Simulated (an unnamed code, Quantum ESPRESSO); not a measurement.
# Quantum ESPRESSO and the unnamed code on the carriers of CdH2 (invented, CdI2 type)

How far can the band-edge numbers of CdH2 (invented, CdI2 type) be trusted? Compute them twice, with different programs.

Calculated with Quantum ESPRESSO 7.5 and the unnamed code; DFT PBE, scalar-relativistic, plane waves, SG15 norm-conserving pseudopotentials, in the first sound run; inputs show where later runs differ.

## Step 1: The structure

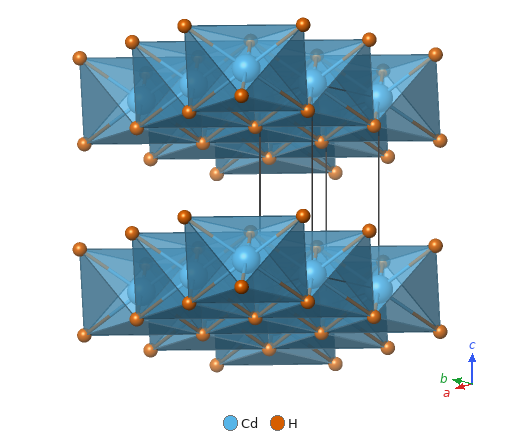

Start, viewed from a free direction; cadmium blue, hydrogen orange. 2×2×1 cells are drawn. Some periodic images of atoms are drawn too.

## Step 2: Ground state, Quantum ESPRESSO

The self-consistent density of the unstrained cell, on which its band runs build.

Contents of scf.in:

```
 &control
    calculation='scf',
    prefix='x',
    outdir='./tmp',
    pseudo_dir='./pseudo',
    tprnfor=.true.,
    tstress=.true.,
 /
 &system
    ibrav=0,
    nat=3,
    ntyp=2,
    ecutwfc=60.0,
    occupations='fixed',
    nbnd=13,
 /
 &electrons
    conv_thr=1.0d-12,
    mixing_beta=0.7,
    electron_maxstep=100,
 /
ATOMIC_SPECIES
 Cd    112.4140  Cd.upf
 H       1.0080  H.upf
CELL_PARAMETERS angstrom
     3.169670941    0.000000000    0.000000000
    -1.584835470    2.745015557    0.000000000
     0.000000000    0.000000000    5.156278578
ATOMIC_POSITIONS crystal
 Cd     0.000000000   0.000000000   0.000000000
 H      0.333333333   0.666666667   0.197676118
 H      0.666666667   0.333333333   0.802323882
K_POINTS automatic
 9 9 4 0 0 0
```

Started as:

```bash
> OMP_NUM_THREADS=1 mpirun -n 4 pw.x -nk 4 -in scf.in > scf.out
```

The program printed:

```text
Program PWSCF v.7.5

     This program is part of the open-source Quantum ESPRESSO suite
     for quantum simulation of materials; please cite
         "P. Giannozzi et al., J. Phys.:Condens. Matter 21 395502 (2009);
         "P. Giannozzi et al., J. Phys.:Condens. Matter 29 465901 (2017);
         "P. Giannozzi et al., J. Chem. Phys. 152 154105 (2020);
     in publications or presentations arising from this work. More details at

     Message from routine setup:
     using ibrav=0 with symmetry is DISCOURAGED, use correct ibrav instead

     G-vector sticks info
     --------------------
     sticks:   dense  smooth     PW     G-vecs:    dense   smooth      PW
     Sum         595     595    187                19027    19027    3177

     Using Slab Decomposition

     bravais-lattice index     =            0
     lattice parameter (alat)  =       5.9898  a.u.
     unit-cell volume          =     302.7554 (a.u.)^3
     number of atoms/cell      =            3
     number of atomic types    =            2
     number of electrons       =        22.00
     number of Kohn-Sham states=           13
     kinetic-energy cutoff     =      60.0000  Ry
     charge density cutoff     =     240.0000  Ry
     scf convergence threshold =      1.0E-12
     mixing beta               =       0.7000
     number of iterations used =            8  plain     mixing
     Exchange-correlation= PBE
                           (   1   4   3   4   0   0   0)

     celldm(1)=   5.989810  celldm(2)=   0.000000  celldm(3)=   0.000000
     celldm(4)=   0.000000  celldm(5)=   0.000000  celldm(6)=   0.000000

     crystal axes: (cart. coord. in units of alat)
               a(1) = (   1.000000   0.000000   0.000000 )
               a(2) = (  -0.500000   0.866025   0.000000 )
               a(3) = (   0.000000   0.000000   1.626755 )

     reciprocal axes: (cart. coord. in units 2 pi/alat)
               b(1) = (  1.000000  0.577350 -0.000000 )
               b(2) = (  0.000000  1.154701  0.000000 )
               b(3) = (  0.000000 -0.000000  0.614721 )

     PseudoPot. # 1 for Cd read from file:
     ./pseudo/Cd.upf
     Pseudo is Norm-conserving, Zval = 20.0
     Using radial grid of  602 points,  6 beta functions with:
                l(1) =   0
                l(2) =   0
                l(3) =   1
                l(4) =   1
                l(5) =   2
                l(6) =   2

     PseudoPot. # 2 for H  read from file:
     ./pseudo/H.upf
     Pseudo is Norm-conserving, Zval =  1.0
     Using radial grid of  602 points,  2 beta functions with:
                l(1) =   0
                l(2) =   0

     atomic species   valence    mass     pseudopotential
     Cd               20.00   112.41400     Cd( 1.00)
     H                 1.00     1.00800     H ( 1.00)

     12 Sym. Ops., with inversion, found

   Cartesian axes

     site n.     atom                  positions (alat units)
         1        Cd     tau(   1) = (   0.0000000   0.0000000   0.0000000  )
         2        H      tau(   2) = (  -0.0000000   0.5773503   0.3215706  )
         3        H      tau(   3) = (   0.5000000   0.2886751   1.3051845  )

     number of k points=    43
                       cart. coord. in units 2pi/alat
        k(    1) = (   0.0000000   0.0000000   0.0000000), wk =   0.0061728
        k(    2) = (   0.0000000   0.0000000   0.1536802), wk =   0.0123457
        k(    3) = (   0.0000000   0.0000000  -0.3073603), wk =   0.0061728
        k(    4) = (   0.0000000   0.1283001   0.0000000), wk =   0.0370370
        k(    5) = (   0.0000000   0.1283001   0.1536802), wk =   0.0370370
        k(    6) = (   0.0000000   0.1283001  -0.3073603), wk =   0.0370370
        k(    7) = (   0.0000000   0.2566001   0.0000000), wk =   0.0370370
        k(    8) = (   0.0000000   0.2566001   0.1536802), wk =   0.0370370
        k(    9) = (   0.0000000   0.2566001  -0.3073603), wk =   0.0370370
        k(   10) = (   0.0000000   0.3849002   0.0000000), wk =   0.0370370
        k(   11) = (   0.0000000   0.3849002   0.1536802), wk =   0.0370370
        k(   12) = (   0.0000000   0.3849002  -0.3073603), wk =   0.0370370
        k(   13) = (   0.0000000   0.5132002   0.0000000), wk =   0.0370370
        k(   14) = (   0.0000000   0.5132002   0.1536802), wk =   0.0370370
        k(   15) = (   0.0000000   0.5132002  -0.3073603), wk =   0.0370370
        k(   16) = (   0.1111111   0.1924501   0.0000000), wk =   0.0370370
[...]
k(   36) = (   0.3333333   0.5773503  -0.3073603), wk =   0.0123457
        k(   37) = (   0.0000000   0.1283001  -0.1536802), wk =   0.0370370
        k(   38) = (   0.0000000   0.2566001  -0.1536802), wk =   0.0370370
        k(   39) = (   0.0000000   0.3849002  -0.1536802), wk =   0.0370370
        k(   40) = (   0.0000000   0.5132002  -0.1536802), wk =   0.0370370
        k(   41) = (  -0.1111111   0.3207501  -0.1536802), wk =   0.0740741
        k(   42) = (  -0.1111111   0.4490502  -0.1536802), wk =   0.0740741
        k(   43) = (  -0.2222222   0.5132002  -0.1536802), wk =   0.0740741

     Dense  grid:    19027 G-vectors     FFT dimensions: (  30,  30,  50)

     Initial potential from superposition of free atoms

     starting charge      21.9613, renormalised to      22.0000
     Starting wfcs are random

     per-process dynamical memory:    19.2 Mb

     Self-consistent Calculation

     iteration #  1     ecut=    60.00 Ry     beta= 0.70
     Davidson diagonalization with overlap
     ethr =  1.00E-02,  avg # of iterations =  9.5

     Threshold (ethr) on eigenvalues was too large:
     Diagonalizing with lowered threshold

     Davidson diagonalization with overlap
     ethr =  7.02E-04,  avg # of iterations =  1.3

     total energy              =    -313.07370321 Ry
     estimated scf accuracy    <       0.15018358 Ry

     iteration #  2     ecut=    60.00 Ry     beta= 0.70
     Davidson diagonalization with overlap
     ethr =  6.83E-04,  avg # of iterations =  2.0

     total energy              =    -313.10960792 Ry
     estimated scf accuracy    <       0.02303847 Ry

     iteration #  3     ecut=    60.00 Ry     beta= 0.70
     Davidson diagonalization with overlap
     ethr =  1.05E-04,  avg # of iterations =  2.1

     total energy              =    -313.11494769 Ry
     estimated scf accuracy    <       0.00020755 Ry

     iteration #  4     ecut=    60.00 Ry     beta= 0.70
     Davidson diagonalization with overlap
     ethr =  9.43E-07,  avg # of iterations =  3.3

     total energy              =    -313.11498357 Ry
     estimated scf accuracy    <       0.00001444 Ry

[...]
total energy              =    -313.11498661 Ry
     estimated scf accuracy    <          6.5E-11 Ry

     iteration #  9     ecut=    60.00 Ry     beta= 0.70
     Davidson diagonalization with overlap
     ethr =  2.93E-13,  avg # of iterations =  2.0

     total energy              =    -313.11498661 Ry
     estimated scf accuracy    <          1.6E-12 Ry

     iteration # 10     ecut=    60.00 Ry     beta= 0.70
     Davidson diagonalization with overlap
     ethr =  1.00E-13,  avg # of iterations =  1.0

     End of self-consistent calculation

          k = 0.0000 0.0000 0.0000 (  2359 PWs)   bands (ev):

   -96.3789 -57.4162 -57.4162 -57.4148  -3.2449  -2.4769  -2.4769  -1.9727
    -1.9727  -1.5057   2.8196   9.9561  15.1299

          k = 0.0000 0.0000 0.1537 (  2394 PWs)   bands (ev):

   -96.3789 -57.4162 -57.4162 -57.4148  -3.2333  -2.4768  -2.4768  -1.9732
    -1.9732  -1.4043   2.4204  10.9114  14.7292

          k = 0.0000 0.0000-0.3074 (  2412 PWs)   bands (ev):

   -96.3789 -57.4162 -57.4162 -57.4148  -3.2221  -2.4766  -2.4766  -1.9737
    -1.9737  -1.2873   2.0441  12.2897  13.9012

          k = 0.0000 0.1283 0.0000 (  2381 PWs)   bands (ev):

   -96.3787 -57.4189 -57.4169 -57.4145  -3.0762  -2.5398  -2.3968  -2.0873
    -1.9861  -1.3909   3.1685  10.1555  14.4271

          k = 0.0000 0.1283 0.1537 (  2392 PWs)   bands (ev):

   -96.3787 -57.4189 -57.4169 -57.4145  -3.0683  -2.5403  -2.3967  -2.0919
    -1.9867  -1.2854   2.7703  11.0606  14.3325

          k = 0.0000 0.1283-0.3074 (  2400 PWs)   bands (ev):

   -96.3787 -57.4189 -57.4169 -57.4145  -3.0596  -2.5409  -2.3966  -2.0950
    -1.9872  -1.1712   2.4019  12.2931  13.5919

          k = 0.0000 0.2566 0.0000 (  2373 PWs)   bands (ev):

   -96.3783 -57.4259 -57.4187 -57.4138  -2.9434  -2.4824  -2.2906  -2.1889
    -2.0184  -0.9346   4.0354  10.7357  11.8458

          k = 0.0000 0.2566 0.1537 (  2372 PWs)   bands (ev):

   -96.3783 -57.4259 -57.4187 -57.4138  -2.9460  -2.4832  -2.2961  -2.1889
    -2.0191  -0.8218   3.6432  11.0371  12.8883

          k = 0.0000 0.2566-0.3074 (  2388 PWs)   bands (ev):

   -96.3783 -57.4259 -57.4187 -57.4138  -2.9416  -2.4857  -2.3000  -2.1888
    -2.0198  -0.7179   3.3067  11.3818  12.5901

          k = 0.0000 0.3849 0.0000 (  2371 PWs)   bands (ev):

   -96.3778 -57.4339 -57.4208 -57.4129  -3.1649  -2.5114  -2.1327  -2.0669
    -1.9273   0.0916   4.9013   9.3592  11.4888

          k = 0.0000 0.3849 0.1537 (  2376 PWs)   bands (ev):

   -96.3778 -57.4339 -57.4208 -57.4129  -3.1695  -2.5176  -2.1287  -2.0678
    -1.9273   0.2013   4.5932   9.1976  11.6836

          k = 0.0000 0.3849-0.3074 (  2388 PWs)   bands (ev):

   -96.3778 -57.4339 -57.4208 -57.4129  -3.1684  -2.5236  -2.1239  -2.0685
    -1.9273   0.2833   4.3791   9.1083  11.2147

          k = 0.0000 0.5132 0.0000 (  2362 PWs)   bands (ev):

   -96.3775 -57.4390 -57.4222 -57.4124  -3.3270  -2.6073  -2.0893  -1.9838
    -1.7571   1.4517   4.5968   8.7462  10.4881

          k = 0.0000 0.5132 0.1537 (  2375 PWs)   bands (ev):

   -96.3775 -57.4390 -57.4222 -57.4124  -3.3302  -2.6127  -2.0903  -1.9765
    -1.7571   1.5410   4.5707   8.4479   9.9616

          k = 0.0000 0.5132-0.3074 (  2374 PWs)   bands (ev):

   -96.3775 -57.4390 -57.4222 -57.4124  -3.3313  -2.6180  -2.0912  -1.9687
    -1.7570   1.5976   4.6360   8.1247   9.4975

          k = 0.1111 0.1925 0.0000 (  2375 PWs)   bands (ev):

   -96.3784 -57.4236 -57.4184 -57.4140  -2.8296  -2.6770  -2.2373  -2.2214
    -2.0196  -1.0910   3.7755  10.5490  13.1655

          k = 0.1111 0.1925 0.1537 (  2383 PWs)   bands (ev):

[...]
k = 0.1111 0.1925-0.3074 (  2380 PWs)   bands (ev):

[...]
k = 0.1111 0.3208 0.0000 (  2375 PWs)   bands (ev):

[...]
k = 0.1111 0.3208 0.1537 (  2383 PWs)   bands (ev):

[...]
k = 0.1111 0.3208-0.3074 (  2380 PWs)   bands (ev):

[...]
k = 0.1111 0.4491 0.0000 (  2367 PWs)   bands (ev):

[...]
k = 0.1111 0.4491 0.1537 (  2368 PWs)   bands (ev):

[...]
k = 0.1111 0.4491-0.3074 (  2372 PWs)   bands (ev):

[...]
k = 0.1111 0.5774 0.0000 (  2372 PWs)   bands (ev):

[...]
k = 0.1111 0.5774 0.1537 (  2374 PWs)   bands (ev):

[...]
k = 0.1111 0.5774-0.3074 (  2382 PWs)   bands (ev):

[...]
k = 0.2222 0.3849 0.0000 (  2377 PWs)   bands (ev):

[...]
k = 0.2222 0.3849 0.1537 (  2380 PWs)   bands (ev):

[...]
k = 0.2222 0.3849-0.3074 (  2376 PWs)   bands (ev):

[...]
k = 0.2222 0.5132 0.0000 (  2369 PWs)   bands (ev):

[...]
k = 0.2222 0.5132 0.1537 (  2371 PWs)   bands (ev):

[...]
k = 0.2222 0.5132-0.3074 (  2358 PWs)   bands (ev):

[...]
k = 0.3333 0.5774 0.0000 (  2400 PWs)   bands (ev):

[...]
k = 0.3333 0.5774 0.1537 (  2358 PWs)   bands (ev):

[...]
k = 0.3333 0.5774-0.3074 (  2358 PWs)   bands (ev):

   -96.3772 -57.4329 -57.4329 -57.4120  -2.7408  -2.7408  -2.2896  -2.2896
    -1.9952   4.1568   4.1568   7.1741  11.0434

          k = 0.0000 0.1283-0.1537 (  2392 PWs)   bands (ev):

   -96.3787 -57.4189 -57.4169 -57.4145  -3.0671  -2.5405  -2.3967  -2.0909
    -1.9867  -1.2896   2.7745  11.0661  14.0488

          k = 0.0000 0.2566-0.1537 (  2372 PWs)   bands (ev):

   -96.3783 -57.4259 -57.4187 -57.4138  -2.9390  -2.4850  -2.2950  -2.1888
    -2.0191  -0.8404   3.6731  11.1987  11.9925

          k = 0.0000 0.3849-0.1537 (  2376 PWs)   bands (ev):

   -96.3778 -57.4339 -57.4208 -57.4129  -3.1637  -2.5176  -2.1278  -2.0677
    -1.9274   0.1663   4.6888   9.1239  11.3205

          k = 0.0000 0.5132-0.1537 (  2375 PWs)   bands (ev):

   -96.3775 -57.4390 -57.4222 -57.4124  -3.3281  -2.6127  -2.0902  -1.9760
    -1.7571   1.5048   4.6680   8.3393   9.9461

          k =-0.1111 0.3208-0.1537 (  2383 PWs)   bands (ev):

   -96.3779 -57.4305 -57.4209 -57.4132  -2.9532  -2.5001  -2.3709  -2.0878
    -1.9843  -0.1844   4.3653  10.3808  11.2834

          k =-0.1111 0.4491-0.1537 (  2368 PWs)   bands (ev):

   -96.3775 -57.4365 -57.4232 -57.4125  -3.1722  -2.5433  -2.1890  -2.0851
    -1.8741   1.1379   4.9925   8.4696  10.4744

          k =-0.2222 0.5132-0.1537 (  2371 PWs)   bands (ev):

   -96.3773 -57.4363 -57.4278 -57.4121  -3.0074  -2.4713  -2.4229  -2.1428
    -1.9528   2.6061   4.8775   7.7912  10.2335

     highest occupied, lowest unoccupied level (ev):     5.2578    6.8923

!    total energy              =    -313.11498661 Ry
     estimated scf accuracy    <          3.0E-14 Ry

     The total energy is the sum of the following terms:
     one-electron contribution =    -259.34939747 Ry
     hartree contribution      =     128.38822244 Ry
     xc contribution           =     -29.07243612 Ry
     ewald contribution        =    -153.08137546 Ry

     convergence has been achieved in  10 iterations

     Forces acting on atoms (cartesian axes, Ry/au):

     atom    1 type  1   force =     0.00000000    0.00000000    0.00000000
     atom    2 type  2   force =    -0.00000000   -0.00000000   -0.00000874
     atom    3 type  2   force =     0.00000000    0.00000000    0.00000874

     Total force =     0.000012     Total SCF correction =     0.000000

     Computing stress (Cartesian axis) and pressure

          total   stress  (Ry/bohr**3)                   (kbar)     P=       -0.72
  -0.00000444   0.00000000  -0.00000000           -0.65        0.00       -0.00
   0.00000000  -0.00000444  -0.00000000            0.00       -0.65       -0.00
   0.00000000   0.00000000  -0.00000591            0.00        0.00       -0.87

     Writing all to output data dir ./tmp/x.save/ :
     XML data file, charge density, pseudopotentials, collected wavefunctions

   JOB DONE.
```

Wall time 6.6 s (4 MPI ranks of Arm Neoverse V1, shared host); peak memory 0.09 GiB; 26 s of CPU time.

A gap read on the k-mesh alone can miss the band edges.

Numbers from this step:

| Quantity | Value |
| --- | --- |
| free energy | -4260.1464 eV |
| energy per atom | -1420.0488 eV |
| volume per atom | 14.95 Å³ |
| pressure | -0.07233 GPa |
| gap on the ground-state mesh | 1.635 eV |

At this level the gap is 1.63 eV on the k-mesh of the self-consistent run, which can miss the band edges.

(Continued in part 2 of 4.)

[Launcher and loader lines and one remark on files are left out of these logs.]

[Logs are printed without paths, hosts, clocks, repeated set-up lines and the standing remarks that a program may print on its own settings, such as how far it seeks lower states.]

[Hosts, paths, dates, database ids (printed as entryN), source tags and the programs' standing remarks are cut or masked in the printed files.]
